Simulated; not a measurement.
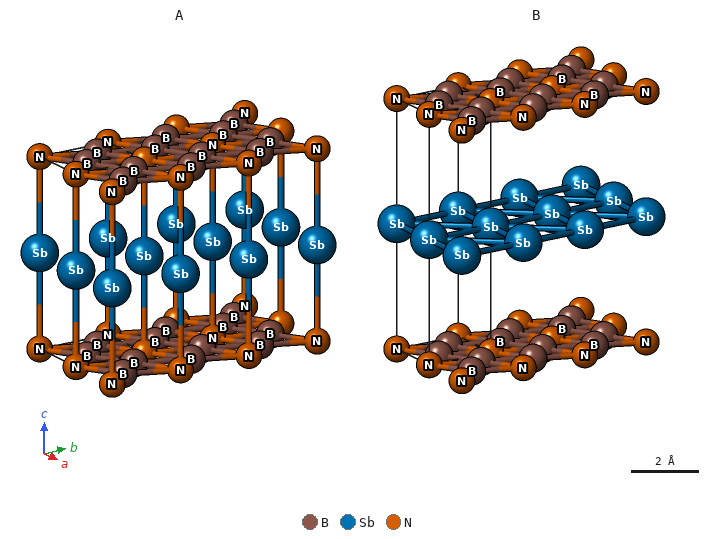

Two geometries of solid B2SbN (a generated structure, set up in P6/mmm) (coarse preliminary run), drawn at one scale. One is the start of a relaxation, the other its converged end. Style: ball-and-stick. Shown: the cell of the calculation, repeated 2 × 3 × 1 with one cell outlined, slightly off an axis.

Method: DFT PBE+D3(BJ), scalar-relativistic, plane waves, PAW. Set-up: plane-wave cutoff 420 eV; k-point mesh 9 × 9 × 4; occupations gaussian; smearing width 0.1 eV; no spin polarisation; cell and atoms relaxed; force threshold 0.05 eV/Å; at most 80 steps.

Question: Which one is relaxed?

Answer: Structure A is the relaxed one. No atom moves by more than 0.005 Å relative to the cell. The drawn cell changes as follows: a = b 2.871 → 3.194 Å (+11.2 %), c 7.653 → 5.880 Å (−23.2 %); the volume changes by −4.9 %. Among the contacts that change: N–Sb 3.826 → 2.940 Å, Sb–Sb 2.871 → 3.194 Å, B–B 1.658 → 1.844 Å, B–N 1.658 → 1.844 Å. The space group stays P6/mmm (No. 191). After 7 accepted moves (10 points after the start) the energy has fallen by 346 meV per atom. All forces vanish by symmetry, so only the cell relaxes. Pressure: 27.23 GPa at the start and 0.20 GPa at the end. The SCF was repeated 3 times at an unchanged geometry on a basis and grid sized afresh for the cell, which shifted the energy by 7.2 meV per atom at most.

Timing: the PBE+D3(BJ) cell relaxation behind this (4 atoms in its input) took 30 s of wall time on one thread (processor not recorded). The program was a development build.
